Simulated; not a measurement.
## Single-point calculation of GaO3

The run: single-point calculation of GaO3 (P-3m1, 4 atoms in the cell). Method and program: DFT, PBE, plane waves, PAW, spin-polarised.

The structure was made by a generator, so it may or may not be a known phase. Figures and captions count atoms from 1; the log counts them from 0 in places.

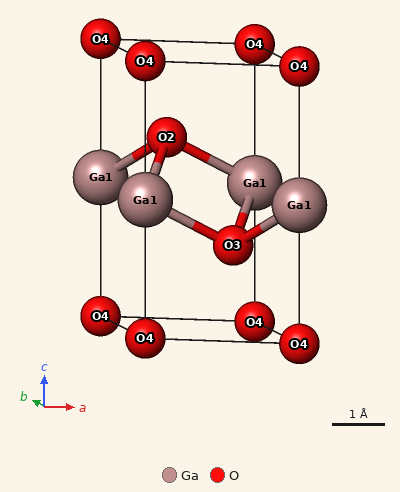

**Figure 1.** The structure (ball-and-stick view of the cell of the calculation, seen slightly off an axis; atoms are numbered from 1 in the order of the input). An atom can appear more than once, as a periodic image.

Input file
```yaml
crystal:
  lattice:
    - [3.0598396709, 0.0, 0.0]
    - [-1.5299198354, 2.6498988865, 0.0]
    - [0.0, 0.0, 5.4116768408]
  atoms:
    - { symbol: Ga, position: [0.0, 0.0, 0.5] }
    - { symbol: O, position: [0.3333333333, 0.6666666667, 0.6783346362], spin: 0.53 }
    - { symbol: O, position: [0.6666666667, 0.3333333333, 0.3216653638], spin: 0.53 }
    - { symbol: O, position: [0.0, 0.0, 0.0], spin: 2.11 }
basis:
  ecutwfc: "500 eV"
kpoints:
  mp_grid: { grid: [18, 18, 10] }
hamiltonian:
  xc: pbe
scf:
  occupations: { method: fermi_dirac, width: 0.2 }
output:
  forces: true
  eigenvalues: true
  stress: true
magnetization:
  spin_polarized: true
```

Run as:
```bash
dft run input.yaml --threads 1 --pin off --max-ram 2560MiB --backend cpu --events-out ev --progress --plain --runs-dir out
```

What the program printed
```
band count auto-derived: 23 (N_el = 31.0; filled up to band 16; 22 by the electrons, moments and atoms)
Engine: dft, x86_64-unknown-linux-gnu
Pseudopotentials: kind: paw
Pseudopotential: Ga, paw, valence charge 13, recommended cutoff 420 eV (normal), Ga.paw
Pseudopotential: O, paw, valence charge 6, recommended cutoff 420 eV (normal), O.paw
Functional definition: PBE
  parameter kappa = 0.804
  parameter beta = 0.06672455060314922
  exchange = pbe_x(kappa = kappa, mu = beta*pi^2/3)
  correlation = pbe_c(beta = beta)
Crystal: 4 atoms, lattice volume = 43.879 Å³
Basis set: ecut = 500 eV, 1135 PW (Γ), exchange–correlation on 48×48×80 points (8 copies of the dense FFT grid, shifted against one another)
Bands: 23, of which v1, the nominal top of the filled ones, is band 16 counted from 1 (15 counted from 0)
Symmetry: 12 space group operations
Space group: P-3m1 (ITA 164), of the structure as read, at distance tolerance 3.5e-5 Å
Magnetic group: BNS 164.85 (UNI 1315), of the structure as read, at distance tolerance 3.5e-5 Å
k-points: 330 of 3240
Non-local potential: Ga, projectors of the file, l = 0: 2, l = 1: 2, l = 2: 3, l = 3: 1
Non-local potential: O, projectors of the file, l = 0: 2, l = 1: 2, l = 2: 1
PAW form: soft (Blöchl's): semilocal exchange-correlation on the pseudo side does not see the compensation charge
PAW one-centre angular grid: Ga, 590 points (default); XC on 64 Gauss nodes
PAW one-centre angular grid: O, 110 points (default); XC on 64 Gauss nodes
Initial density: superposition of atomic densities (chi_scale 0.1, normalization cell, long waves kept (reshape's long-wave potential 0.65 eV rms))
Starting moments: Σ|m| = 3.17 μB on 3 of 4 sites
Initial wavefunctions: pseudopotential atomic-orbital guess
Functional: x = pbe(κ = 0.804, μ = 0.2195149727645171), c = pbe(β = 0.06672455060314922)
SCF iter   1: F=—  HF=-5484.493069 eV  |F-HF|=—  |Δ(HF+E_count)|=         —  Δρ=1.23e-1 (↑6.23e-2 ↓1.23e-1)  dr2=2.32e1  dr2_m=5.97e-1  M=2.917 μB ∫|m|=2.991 μB  β_m=0.30  ethr=3.10e-3  ⟨swp⟩=5.8  Hψ=68342  notcnv=0
preconditioner: auto → Kerker (q_TF=auto, 2.575 Å⁻¹)  [metal: Δε(μ)=0.076 eV  Ē_g=20.064 eV  σ=0.200 eV  W_gap=0.09  n_scr=10 (ndim 8)  ℏωp=31.2 eV  f_vac=0.019  D(μ)=0.30/eV (n_scr^D=0)]
spin=Collinear: Kerker preconditioning applied to the charge; magnetization (m = ρ↑ − ρ↓) channel mixes plain (no charge-response kernel on spin).
SCF iter   2: F=—  HF=-5481.200158 eV  |F-HF|=—  |Δ(HF+E_count)|=    3.29e0  Δρ=7.73e-2 (↑3.91e-2 ↓7.73e-2)  dr2=1.14e1  dr2_m=4.06e-1  M=2.986 μB ∫|m|=3.038 μB  β_m=0.30  ethr=3.10e-3  ⟨swp⟩=2.2  Hψ=33842  notcnv=0  defer=559
SCF iter   3: F=—  HF=-5479.986279 eV  |F-HF|=—  |Δ(HF+E_count)|=    1.21e0  Δρ=1.34e-1 (↑5.87e-2 ↓1.34e-1)  dr2=1.32e1  dr2_m=9.53e-1  M=2.014 μB ∫|m|=2.076 μB  β_m=0.30  ethr=3.10e-3  ⟨swp⟩=3.2  Hψ=35761  notcnv=0  defer=640
SCF iter   4: F=—  HF=-5482.366400 eV  |F-HF|=—  |Δ(HF+E_count)|=    2.38e0  Δρ=1.08e-1 (↑4.68e-2 ↓1.08e-1)  dr2=1.70e1  dr2_m=4.82e-1  M=2.963 μB ∫|m|=3.009 μB  β_m=0.30  ethr=3.10e-3  ⟨swp⟩=3.0  Hψ=37982  notcnv=0  defer=825
SCF iter   5: F=—  HF=-5479.725107 eV  |F-HF|=—  |Δ(HF+E_count)|=    2.64e0  Δρ=7.15e-2 (↑3.38e-2 ↓7.15e-2)  dr2=7.70e0  dr2_m=2.12e-1  M=2.982 μB ∫|m|=3.015 μB  β_m=0.30  ethr=3.10e-3  ⟨swp⟩=2.9  Hψ=31655  notcnv=0  defer=687
SCF iter   6: F=—  HF=-5478.942771 eV  |F-HF|=—  |Δ(HF+E_count)|=   7.82e-1  Δρ=4.23e-2 (↑3.06e-2 ↓4.23e-2)  dr2=3.34e0  dr2_m=5.00e-2  M=2.953 μB ∫|m|=2.981 μB  β_m=1.00  ethr=3.10e-3  ⟨swp⟩=2.3  Hψ=23921  notcnv=0  defer=773
SCF iter   7: F=—  HF=-5478.543706 eV  |F-HF|=—  |Δ(HF+E_count)|=   3.99e-1  Δρ=2.43e-2 (↑2.43e-2 ↓9.16e-3)  dr2=1.72e-1  dr2_m=1.01e-1  M=2.841 μB ∫|m|=2.877 μB  β_m=0.30  ethr=3.10e-3  ⟨swp⟩=2.8  Hψ=22266  notcnv=0  defer=790
SCF iter   8: F=—  HF=-5478.562916 eV  |F-HF|=—  |Δ(HF+E_count)|=   1.92e-2  Δρ=1.77e-2 (↑1.77e-2 ↓1.42e-2)  dr2=1.46e-2  dr2_m=1.00e-1  M=2.818 μB ∫|m|=2.855 μB  β_m=0.30  ethr=5.54e-4  ⟨swp⟩=1.0  Hψ=18533  notcnv=0  defer=790
SCF iter   9: F=—  HF=-5478.614443 eV  |F-HF|=—  |Δ(HF+E_count)|=   5.15e-2  Δρ=2.77e-2 (↑1.05e-2 ↓2.77e-2)  dr2=2.10e-1  dr2_m=1.45e-1  M=2.762 μB ∫|m|=2.803 μB  β_m=0.30  ethr=4.72e-5  ⟨swp⟩=2.0  Hψ=22438  notcnv=0  defer=790
SCF iter  10: F=—  HF=-5478.628260 eV  |F-HF|=—  |Δ(HF+E_count)|=   1.38e-2  Δρ=1.40e-2 (↑7.94e-3 ↓1.40e-2)  dr2=2.65e-2  dr2_m=4.81e-2  M=2.820 μB ∫|m|=2.863 μB  β_m=0.30  ethr=4.72e-5  ⟨swp⟩=2.3  Hψ=25050  notcnv=0  defer=788
SCF iter  11: F=—  HF=-5478.636383 eV  |F-HF|=—  |Δ(HF+E_count)|=   8.12e-3  Δρ=8.83e-3 (↑6.37e-3 ↓8.83e-3)  dr2=5.13e-3  dr2_m=2.31e-2  M=2.844 μB ∫|m|=2.890 μB  β_m=0.30  ethr=4.72e-5  ⟨swp⟩=1.0  Hψ=17664  notcnv=0  defer=808
SCF iter  12: F=—  HF=-5478.641496 eV  |F-HF|=—  |Δ(HF+E_count)|=   5.11e-3  Δρ=5.32e-3 (↑5.32e-3 ↓5.30e-3)  dr2=4.88e-5  dr2_m=1.13e-2  M=2.862 μB ∫|m|=2.910 μB  β_m=0.30  ethr=1.65e-5  ⟨swp⟩=1.6  Hψ=16291  notcnv=0  defer=808
Mixer restart at iter 12: flushing history
spin-set hold released at iteration 12 (site moments contracting): the magnetisation degrees of freedom join the quasi-Newton model from the next iteration; the mixer history was flushed
SCF iter  13: F=—  HF=-5478.644325 eV  |F-HF|=—  |Δ(HF+E_count)|=   2.83e-3  Δρ=5.67e-3 (↑4.07e-3 ↓5.67e-3)  dr2=2.30e-3  dr2_m=9.47e-3  M=2.867 μB ∫|m|=2.917 μB  β_m=0.30  ethr=1.57e-7  ⟨swp⟩=2.0  Hψ=25904  notcnv=0  defer=821
SCF iter  14: F=—  HF=-5478.645841 eV  |F-HF|=—  |Δ(HF+E_count)|=   1.52e-3  Δρ=4.40e-3 (↑3.57e-3 ↓4.40e-3)  dr2=1.09e-3  dr2_m=6.35e-3  M=2.874 μB ∫|m|=2.926 μB  β_m=0.44  ethr=1.57e-7  ⟨swp⟩=2.4  Hψ=25039  notcnv=0  defer=821
SCF iter  15: F=—  HF=-5478.648989 eV  |F-HF|=—  |Δ(HF+E_count)|=   3.15e-3  Δρ=1.44e-3 (↑1.37e-3 ↓1.44e-3)  dr2=3.67e-4  dr2_m=7.69e-4  M=2.897 μB ∫|m|=2.956 μB  β_m=0.75  ethr=1.57e-7  ⟨swp⟩=3.0  Hψ=29130  notcnv=0  defer=821
SCF iter  16: F=—  HF=-5478.649366 eV  |F-HF|=—  |Δ(HF+E_count)|=   3.76e-4  Δρ=1.97e-4 (↑1.78e-4 ↓1.97e-4)  dr2=5.99e-5  dr2_m=7.48e-6  M=2.908 μB ∫|m|=2.973 μB  β_m=0.68  ethr=1.57e-7  ⟨swp⟩=2.5  Hψ=27192  notcnv=0  defer=822
SCF iter  17: F=—  HF=-5478.649371 eV  |F-HF|=—  |Δ(HF+E_count)|=   4.85e-6  Δρ=1.46e-4 (↑9.75e-5 ↓1.46e-4)  dr2=3.05e-5  dr2_m=2.83e-6  M=2.909 μB ∫|m|=2.974 μB  β_m=0.62  ethr=1.57e-7  ⟨swp⟩=2.6  Hψ=25339  notcnv=0  defer=824
SCF iter  18: F=—  HF=-5478.649368 eV  |F-HF|=—  |Δ(HF+E_count)|=   2.70e-6  Δρ=6.01e-5 (↑5.73e-5 ↓6.01e-5)  dr2=5.51e-6  dr2_m=4.62e-7  M=2.910 μB ∫|m|=2.975 μB  β_m=0.81  ethr=9.83e-8  ⟨swp⟩=2.0  Hψ=17617  notcnv=0  defer=824
SCF iter  19: F=—  HF=-5478.649370 eV  |F-HF|=—  |Δ(HF+E_count)|=   2.47e-6  Δρ=4.02e-5 (↑1.64e-5 ↓4.02e-5)  dr2=1.84e-6  dr2_m=1.58e-7  M=2.910 μB ∫|m|=2.975 μB  β_m=0.91  ethr=1.78e-8  ⟨swp⟩=2.5  Hψ=21818  notcnv=0  defer=824
SCF iter  20: F=—  HF=-5478.649371 eV  |F-HF|=—  |Δ(HF+E_count)|=   2.20e-7  Δρ=1.27e-5 (↑4.18e-6 ↓1.27e-5)  dr2=1.38e-7  dr2_m=1.56e-8  M=2.910 μB ∫|m|=2.975 μB  β_m=0.87  ethr=5.92e-9  ⟨swp⟩=1.5  Hψ=15001  notcnv=0  defer=824
SCF iter  21: F=-5478.649371 eV  HF=-5478.649371 eV  |F-HF|=5.34e-9  |Δ(HF+E_count)|=   4.09e-9  Δρ=3.41e-6 (↑1.55e-6 ↓3.41e-6)  dr2=7.43e-9  dr2_m=9.33e-10  M=2.910 μB ∫|m|=2.975 μB  ethr=3.23e-10  ⟨swp⟩=9.1  Hψ=62585  notcnv=0
SCF 1 converged in 21 iterations: F = -5478.649371 eV  dr2 = 7.43e-9
  greatest PAW one-centre occupation: 0.998 electrons in one spin orbital (limit 2), on the Ga atom at site 0 (counted from 0), in its partial waves of l = 2
```

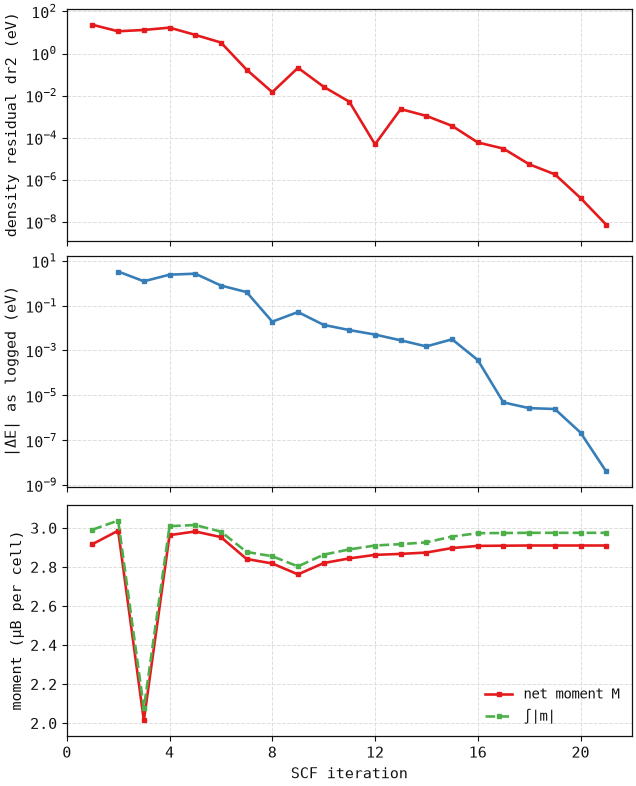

**Figure 2.** Convergence of the self-consistent field: density residual dr2, size of the energy change and magnetic moment against the SCF iteration. The residual falls unevenly and jumps up by a factor of two or more 2 times on the way down. The net moment starts and ends at 2.9 μB per cell, with excursions between 2.0 and 3.0 on the way.

```
SCF converged after 21 iterations
Magnetization: 2.9099 μB (16.9549 up, 14.0451 down)
Absolute magnetization: 2.9745 μB (∫|ρ↑−ρ↓|, with the PAW one-centre terms)
Spin contamination: 0.0194 ħ² per cell (⟨S²⟩ above its minimum at these occupations)
Per-site moments (μB) at R_I (Å): [(0.003991085010056228, 0.8303729022934538), (0.4564452977048996, 0.8303729022934538), (0.45644529770489956, 0.8303729022934538), (1.8927326920859933, 1.023056552301281)]
Free energy (F): -5478.649371 eV
Harris-Foulkes:  -5478.649371 eV  (|F-HF|=5.34e-9)
Internal energy: -5478.478352 eV  (E = F + TS)
E sigma→0 (E₀):  -5478.563861 eV
Entropy (-TS):   -0.171019 eV (-42.755 meV/atom)
Fermi energy:    5.210156 eV
--- Per-component energies (eV) ---
  E_band       = -110.615545
  E_kinetic    = 626.523394
  E_local      = -3173.189987  (includes V_loc(G=0)·N_el)
  E_nonlocal   = 580.721258
  E_hartree    = 1360.078951
  E_xc         = -283.419056
  E_vxc        = -331.507499  (∫ρ·V_xc dr)
  E_paw        = -2471.034173  (= ΣΔE_a)
  E_vpaw       = -533.321860  (= ΣTr[D̂ρ^β])
  E_aug_tail   = 0.002858  (compensation charges beyond the density's cutoff)
  E_ewald      = -2118.161596
  E_smearing   = -0.171019  (= −TS)
  E_closure    = 0.000000  (closes the sum)
  Σ components = -5478.649371   (vs F -5478.649371, Δ=0.00e0)
--- Forces (eV/Å), atoms counted from 1 ---
  atom   1  Ga    -0.00000000     0.00000000     0.00000000
  atom   2  O      0.00000000    -0.00000000    -0.07222976
  atom   3  O      0.00000000     0.00000000     0.07222976
  atom   4  O      0.00000000     0.00000000     0.00000000
  max |Σ_I F_I| component: 1.16e-17 eV/Å
--- Stress (GPa, compression-positive) ---
        0.152444       0.000000      -0.000000
        0.000000       0.152444      -0.000000
       -0.000000      -0.000000       0.474910
  P = ⅓ Tr σ = 0.2599 GPa (2.599 kbar)
--- Band table (eV; the first three rows and the last of 660) ---
  k-point 0 ↑: bands = ["-14.3488", "-12.7859", "-11.8162", "-7.9464", "-7.9464", "-7.7195", "-7.6397", "-7.6397", "1.0958", "1.1004", "2.4304", "2.4304", "3.8427", "3.8427", "3.8463", "3.8463", "4.7644", "9.3839", "13.0445", "17.4917", "18.0676", "18.0676", "23.4435"]
  k-point 1 ↑: bands = ["-14.3246", "-12.8705", "-11.7495", "-7.9464", "-7.9464", "-7.7252", "-7.6397", "-7.6397", "0.8457", "1.3914", "2.4349", "2.4349", "3.7942", "3.7942", "3.8897", "3.8897", "4.6929", "9.4505", "12.9977", "17.4979", "18.0558", "18.0558", "23.3922"]
  k-point 2 ↑: bands = ["-14.2527", "-13.0690", "-11.6062", "-7.9464", "-7.9464", "-7.7403", "-7.6398", "-7.6398", "0.6426", "1.7116", "2.4468", "2.4468", "3.7437", "3.7437", "3.9267", "3.9267", "4.4991", "9.6267", "12.8696", "17.5152", "18.0253", "18.0253", "23.2260"]
  k-point 329 ↓: bands = ["-11.6124", "-11.6124", "-9.6211", "-7.7104", "-7.7104", "-7.6386", "-7.1883", "-7.1883", "-0.9545", "1.2462", "1.2462", "2.8815", "4.7006", "4.7006", "5.4817", "5.6169", "5.6169", "12.8953", "17.2069", "17.5766", "17.5766", "19.9711", "19.9711"]
```

Summary

| quantity | value |
| --- | --- |
| outcome | converged |
| space group (tolerance 0.01 Å) | P-3m1 (164) |
| electrons treated | 31 |
| free energy | −5478.6494 eV |
| Fermi energy | 5.210 eV |
| gap on the k-point mesh | none (metallic) |
| net moment of the cell | 2.91 μB |
| integrated absolute moment | 2.97 μB |
| pressure | 0.26 GPa |
| largest force (length of the vector) | 0.072 eV/Å |
| hardware | 1 thread of Intel Xeon @ 2.50GHz (Skylake/Cascade Lake), 16 GiB of memory available, shared host |
| wall time | 70 s |
| peak memory | 0.85 GiB |

Notes

Settings chosen away from the usual ones: basis.ecutwfc set to 500 eV (from 420); scf.occupations.method set to fermi_dirac (from gaussian); scf.occupations.width set to 0.2 (from 0.1). These settings are looser than, or depart from, a standard set-up, so the numbers are not reference values for this system.
